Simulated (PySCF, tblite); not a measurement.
**C₅H₁₂NO₂ radical, a radical with neighbours: infrared bands and interaction energy**

What infrared bands and interaction energy should one expect for `C#C[CH]CCN` with 2 × `O`?

Computed with tblite 0.8.0 and PySCF 2.14.0; each step states its level. No surroundings beyond the atoms listed, unless a continuum is named. Atoms count from 0, parts from 1.

## Step 1: Starting point

20 atoms, charge 0, multiplicity 2; geometry: rigid parts in contact. Parts: 1 = atoms 0–13, `C#C[CH]CCN`, charge 0; 2 = atoms 14–16, `O`, charge 0; 3 = atoms 17–19, `O`, charge 0.

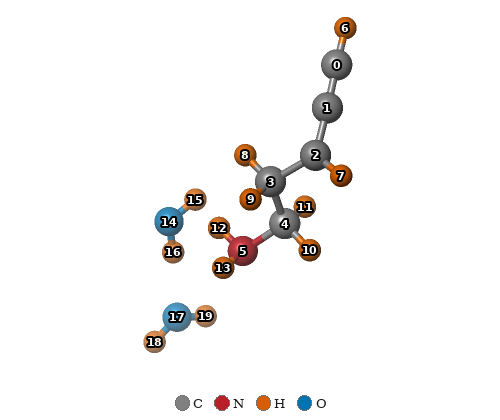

The starting geometry (carbon grey, nitrogen red, hydrogen orange, oxygen blue), atoms numbered.

## Step 2: Bringing the parts together with GFN2-xTB

The job: settings as JSON, then the geometry in Å.

```
{"job": {"kind": "dock", "xc": "GFN2-xTB", "basis": "xTB"}, "charge": 0, "multiplicity": 2, "parts": [{"atoms": "0-13", "charge": 0, "multiplicity": 2}, {"atoms": "14-16", "charge": 0, "multiplicity": 1}, {"atoms": "17-19", "charge": 0, "multiplicity": 1}]}
C      3.308469    -0.115458     0.199009
C      2.172927    -0.550142     0.147931
C      0.896862    -1.022590     0.129430
C     -0.263862    -0.202310     0.542500
C     -1.125530     0.215362    -0.684257
N     -2.279568     1.013290    -0.361014
H      4.292034     0.245791     0.230497
H      0.711631    -2.010439    -0.265526
H      0.074257     0.699245     1.059206
H     -0.908340    -0.775079     1.219282
H     -1.470882    -0.684920    -1.200359
H     -0.500719     0.787557    -1.376070
H     -2.007586     1.882377     0.089421
H     -2.900504     0.517271     0.269898
O     -2.461759     4.069385     0.245477
H     -1.629887     4.110635    -0.228427
H     -3.161009     4.248874    -0.395772
O     -4.703956     5.018721    -1.860809
H     -5.564458     5.442798    -1.820992
H     -4.357709     5.164969    -2.743703
```

Level: GFN2-xTB search for minima from random contacts, gas phase.

The run is started by

```bash
OMP_NUM_THREADS=1 python cluster_run.py task.json out
```

The driver reads the jobs from task.json and runs them one after another.

The program printed:

```text
step      E/eV     max force
  0    -753.98766    0.125
  1    -753.98841    0.112
  2    -753.99082    0.242
  3    -753.99371    0.474
  4    -753.99724    0.248
  5    -754.00125    0.236
  6    -754.00616    0.312
  7    -754.01237    0.396
  8    -754.01915    0.382
  9    -754.02513    0.194
 10    -754.02891    0.185
 11    -754.03155    0.346
 12    -754.03519    0.281
 13    -754.03804    0.136
 14    -754.04029    0.120
 15    -754.04136    0.119
 16    -754.04444    0.128
 17    -754.04643    0.100
 18    -754.04810    0.082
 19    -754.04935    0.092
 20    -754.05073    0.112
 21    -754.05212    0.135
 22    -754.05348    0.123
 23    -754.05488    0.099
 24    -754.05629    0.123
 25    -754.05788    0.105
 26    -754.05946    0.097
 27    -754.06082    0.092
 28    -754.06206    0.085
 29    -754.06313    0.076
 30    -754.06413    0.087
 31    -754.06519    0.089
 32    -754.06642    0.100
 33    -754.06795    0.103
 34    -754.06966    0.118
 35    -754.07125    0.097
 36    -754.07262    0.094
 37    -754.07392    0.092
 38    -754.07534    0.076
 39    -754.07664    0.094
 40    -754.07786    0.125
 41    -754.07910    0.109
 42    -754.08104    0.099
 43    -754.08348    0.155
 44    -754.08514    0.142
 45    -754.08652    0.119
 46    -754.08812    0.142
 47    -754.09013    0.198
 48    -754.09169    0.167
 49    -754.09358    0.135
 50    -754.09465    0.087
 51    -754.09593    0.128
 52    -754.09702    0.171
 53    -754.09837    0.095
 54    -754.10001    0.120
 55    -754.10250    0.113
 56    -754.10373    0.175
 57    -754.10567    0.112
 58    -754.10708    0.127
 59    -754.10793    0.183
 60    -754.10975    0.188
 61    -754.11108    0.097
 62    -754.11273    0.110
 63    -754.11408    0.098
 64    -754.11657    0.185
 65    -754.11892    0.133
 66    -754.11992    0.117
 67    -754.12082    0.070
 68    -754.12142    0.090
 69    -754.12229    0.168
 70    -754.12270    0.175
 71    -754.12332    0.095
 72    -754.12505    0.111
 73    -754.12650    0.163
 74    -754.12844    0.145
 75    -754.13008    0.096
 76    -754.13189    0.091
 77    -754.13345    0.109
 78    -754.13464    0.096
 79    -754.13557    0.095
 80    -754.13624    0.160
 81    -754.13730    0.111
 82    -754.13836    0.080
 83    -754.13927    0.069
 84    -754.13992    0.072
 85    -754.14065    0.074
 86    -754.14136    0.080
 87    -754.14192    0.064
 88    -754.14247    0.053
 89    -754.14302    0.063
 90    -754.14364    0.065
 91    -754.14421    0.071
 92    -754.14474    0.058
 93    -754.14524    0.045
 94    -754.14579    0.050
 95    -754.14636    0.047
 96    -754.14691    0.052
 97    -754.14749    0.057
 98    -754.14813    0.075
 99    -754.14885    0.110
100    -754.14977    0.124
101    -754.15064    0.080
102    -754.15127    0.075
103    -754.15190    0.070
104    -754.15275    0.084
105    -754.15366    0.073
106    -754.15427    0.042
107    -754.15462    0.054
108    -754.15490    0.074
109    -754.15528    0.062
110    -754.15570    0.052
111    -754.15614    0.040
112    -754.15642    0.043
113    -754.15679    0.047
114    -754.15714    0.043
115    -754.15753    0.046
116    -754.15801    0.065
117    -754.15877    0.085
118    -754.15990    0.099
119    -754.16130    0.086
120    -754.16277    0.104
121    -754.16382    0.152
122    -754.16486    0.110
123    -754.16574    0.112
124    -754.16725    0.098
125    -754.16708    0.159
126    -754.16801    0.229
127    -754.16879    0.142
128    -754.16938    0.048
129    -754.17031    0.085
130    -754.17110    0.060
131    -754.17248    0.071
132    -754.17363    0.192
133    -754.17276    0.293
134    -754.17531    0.104
135    -754.17605    0.093
136    -754.17740    0.199
137    -754.17839    0.140
138    -754.17903    0.093
139    -754.18018    0.046
140    -754.17917    0.330
141    -754.18224    0.130
142    -754.18303    0.059
143    -754.18445    0.171
144    -754.18577    0.179
145    -754.18739    0.096
146    -754.18929    0.144
147    -754.19112    0.119
148    -754.19355    0.194
149    -754.19577    0.104
150    -754.19726    0.101
151    -754.19938    0.110
152    -754.20200    0.211
153    -754.20459    0.126
154    -754.20665    0.112
155    -754.20867    0.111
156    -754.21062    0.142
157    -754.21268    0.161
158    -754.21421    0.186
159    -754.21450    0.164
160    -754.21689    0.243
161    -754.21965    0.113
162    -754.22232    0.100
163    -754.22747    0.209
164    -754.23018    0.186
165    -754.23656    0.199
166    -754.24166    0.170
167    -754.24482    0.184
168    -754.24738    0.192
169    -754.24998    0.281
170    -754.25320    0.211
171    -754.25659    0.175
172    -754.25918    0.214
173    -754.26213    0.127
174    -754.26552    0.141
175    -754.26915    0.140
176    -754.27192    0.154
177    -754.27495    0.109
178    -754.27740    0.134
179    -754.28030    0.119
180    -754.28171    0.102
181    -754.28290    0.133
182    -754.28385    0.110
183    -754.28496    0.122
184    -754.28597    0.066
185    -754.28663    0.054
186    -754.28719    0.053
187    -754.28795    0.071
188    -754.28884    0.088
189    -754.28977    0.085
190    -754.29059    0.131
191    -754.29130    0.091
192    -754.29208    0.059
193    -754.29273    0.060
194    -754.29353    0.067
195    -754.29424    0.066
196    -754.29489    0.061
197    -754.29546    0.056
198    -754.29592    0.043
199    -754.29627    0.054
200    -754.29665    0.061
201    -754.29665    0.061
202    -754.30484    0.219
203    -754.30381    0.457
204    -754.30717    0.246
205    -754.30227    0.656
206    -754.30727    0.210
207    -754.30354    0.329
208    -754.30925    0.103
209    -754.30873    0.192
210    -754.31039    0.051
211    -754.31064    0.103
212    -754.31105    0.048
213    -754.31135    0.050
214    -754.31160    0.061
215    -754.31173    0.073
216    -754.31180    0.023
217    -754.31184    0.036
218    -754.31188    0.023
219    -754.31194    0.026
220    -754.31197    0.023
221    -754.31200    0.019
222    -754.31202    0.011

distinct minima (kcal/mol above the lowest): 0.00 0.22
binding energy -13.102 kcal/mol
```

Run time: 7.4 s. Hardware: 1 thread of Arm Neoverse V2, shared host.

Relaxation path:

| step | energy from step 0 (eV) | largest force (eV/Å) |
| --- | --- | --- |
| 0 | 0.0000 | 0.1255 |
| 9 | -0.0375 | 0.1938 |
| 18 | -0.0604 | 0.0816 |
| 27 | -0.0732 | 0.0925 |
| 36 | -0.0850 | 0.0937 |
| 45 | -0.0989 | 0.1194 |
| 54 | -0.1123 | 0.1203 |
| 63 | -0.1264 | 0.0975 |
| 72 | -0.1374 | 0.1102 |
| 81 | -0.1496 | 0.1107 |
| 90 | -0.1560 | 0.0656 |
| 99 | -0.1612 | 0.1092 |
| 108 | -0.1672 | 0.0743 |
| 117 | -0.1711 | 0.0851 |
| 126 | -0.1803 | 0.2294 |
| 135 | -0.1884 | 0.0926 |
| 144 | -0.1981 | 0.1789 |
| 153 | -0.2169 | 0.1259 |
| 162 | -0.2347 | 0.0993 |
| 171 | -0.2689 | 0.1748 |
| 180 | -0.2940 | 0.1018 |
| 189 | -0.3021 | 0.0855 |
| 198 | -0.3083 | 0.0432 |
| 207 | -0.3159 | 0.3287 |
| 216 | -0.3241 | 0.0229 |
| 222 | -0.3244 | 0.0116 |

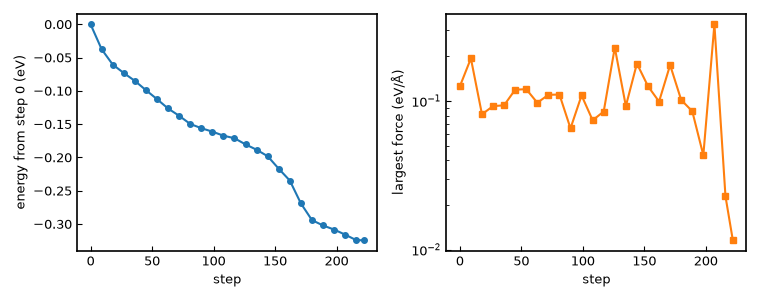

Energy and largest force along the relaxation.

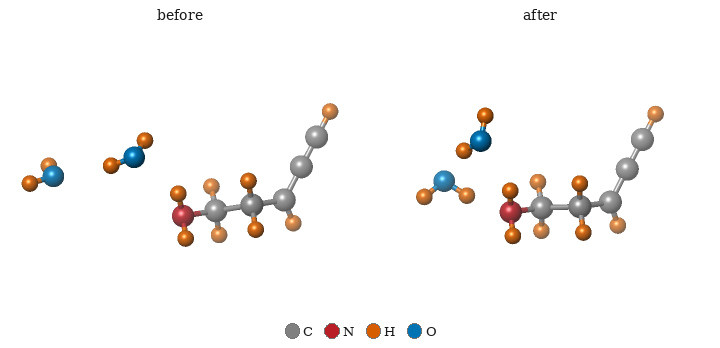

The geometry before (left) and after (right).

Distances of close pairs at the start and the end, largest changes first:

| bond | before (Å) | after (Å) | change (Å) |
| --- | --- | --- | --- |
| O17–H19 | 0.960 | 0.979 | +0.020 |
| C4–N5 | 1.440 | 1.449 | +0.009 |
| O14–H16 | 0.966 | 0.974 | +0.008 |
| C3–C4 | 1.556 | 1.552 | -0.005 |
| N5–H12 | 1.016 | 1.019 | +0.003 |
| C2–C3 | 1.480 | 1.482 | +0.002 |
| O17–H18 | 0.960 | 0.958 | -0.002 |
| C4–H11 | 1.094 | 1.093 | -0.001 |

Contacts between the parts in the structure taken on (a selection, picked against the atoms' radii; other short pairs can be missing):

| atoms | distance (Å) | kind (by distance and angle) | angle (°) |
| --- | --- | --- | --- |
| H19···N5 | 1.84 | hydrogen bond | 158 |
| H16···O17 | 1.85 | hydrogen bond | 161 |
| H12···O14 | 2.15 | hydrogen bond | 142 |

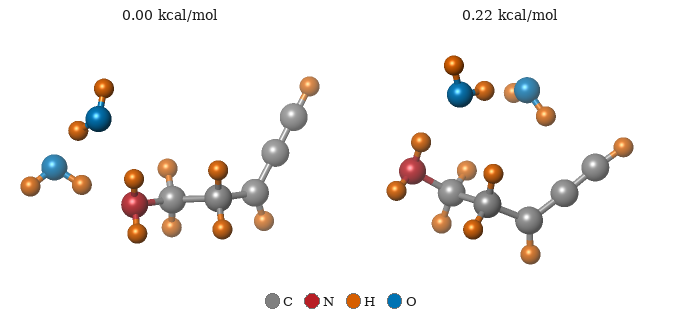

The minima found from 3 starts, with xTB energies counted from the lowest.

## Step 3: Harmonic vibrations: GFN2-xTB

The job: settings as JSON, then the geometry in Å.

```
{"job": {"kind": "ir", "xc": "GFN2-xTB", "basis": "xTB"}, "charge": 0, "multiplicity": 2, "parts": [{"atoms": "0-13", "charge": 0, "multiplicity": 2}, {"atoms": "14-16", "charge": 0, "multiplicity": 1}, {"atoms": "17-19", "charge": 0, "multiplicity": 1}]}
C      2.878361     0.106677    -0.112593
C      1.735150    -0.311145    -0.104371
C      0.454172    -0.766920    -0.062678
C     -0.665242     0.052769     0.459228
C     -1.496786     0.665420    -0.698735
N     -2.608514     1.484379    -0.259277
H      3.866149     0.456881    -0.133481
H      0.228872    -1.729944    -0.495438
H     -0.282342     0.867940     1.077934
H     -1.334788    -0.567822     1.065191
H     -1.890499    -0.138904    -1.327158
H     -0.842305     1.291028    -1.310643
H     -2.271379     2.251811     0.320348
H     -3.257511     0.937742     0.297634
O     -1.941947     4.374273     0.307639
H     -1.160067     4.887850     0.099172
H     -2.443472     4.296751    -0.523459
O     -3.368330     3.559289    -1.943085
H     -4.322238     3.646782    -1.916668
H     -3.157074     2.690442    -1.543904
```

With the program's defaults for keys left out, this is: GFN2-xTB harmonic vibrations, gas phase.

The program printed:

```text
mode    cm-1     km/mol
  1      18.3      0.16
  2      27.4      0.41
  3      48.1      0.07
  4      55.3      1.03
  5      93.3      3.58
  6     121.1      6.74
  7     156.3    120.95
  8     165.4     43.71
  9     176.4     34.77
 10     197.5     16.95
 11     233.3     73.75
 12     266.7      3.97
 13     321.1      8.95
 14     342.6     36.08
 15     384.9     63.30
 16     394.7     73.67
 17     440.1     53.69
 18     477.5     19.94
 19     488.8      9.99
 20     585.6    390.14
 21     596.9     13.57
 22     650.5      8.92
 23     738.1    276.56
 24     807.0      8.51
 25     928.5     22.68
 26     971.1      5.15
 27    1013.4      2.54
 28    1039.0    402.19
 29    1109.7      2.97
 30    1119.6      9.46
 31    1172.4      1.98
 32    1246.5      2.84
 33    1267.5      9.97
 34    1313.8      2.81
 35    1324.8     35.80
 36    1364.4      8.77
 37    1469.8      1.10
 38    1477.8      1.18
 39    1534.4     55.53
 40    1552.2     21.14
 41    1565.2    241.27
 42    2114.6      3.50
 43    2923.6     42.55
 44    2955.0     32.56
 45    2976.6     34.28
 46    2978.6     46.83
 47    3069.5     37.71
 48    3219.6    630.02
 49    3336.8     69.70
 50    3370.5    446.23
 51    3395.5      3.66
 52    3400.0      9.07
 53    3662.9      2.06
 54    3665.0     14.78
```

Wall time 0.85 s (1 thread of Arm Neoverse V2, shared host); peak memory 0.19 GiB.

The strongest bands and the atoms that carry them:

| cm⁻¹ | km/mol | atoms |
| --- | --- | --- |
| 586 | 390.1 | H16 51 %, H19 34 % |
| 738 | 276.6 | H19 44 %, H16 34 % |
| 1039 | 402.2 | H12 26 %, N5 25 %, C4 15 %, H13 13 % |
| 1565 | 241.3 | H16 26 %, H15 19 %, H12 15 %, H13 13 % |
| 3220 | 630.0 | H19 90 % |
| 3370 | 446.2 | H16 88 % |

Strongest bands of the parts alone (cm⁻¹, km/mol): part 1: 905 (233), 983 (226), 2976 (69); part 2: 1539 (133), 3643 (7), 3652 (17); part 3: 1539 (133), 3643 (7), 3652 (17).

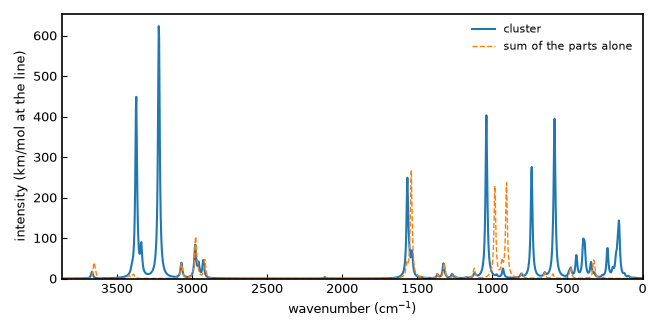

Infrared spectrum, unscaled, lines 14 cm⁻¹ wide, with the parts alone dashed.

On forming the cluster at 298.15 K and 1 atm (harmonic, kcal/mol): zero-point energy +3.71, all enthalpy terms beyond the electronic energy +2.98, −TΔS +17.66.

(Continued in part 2 of 3.)
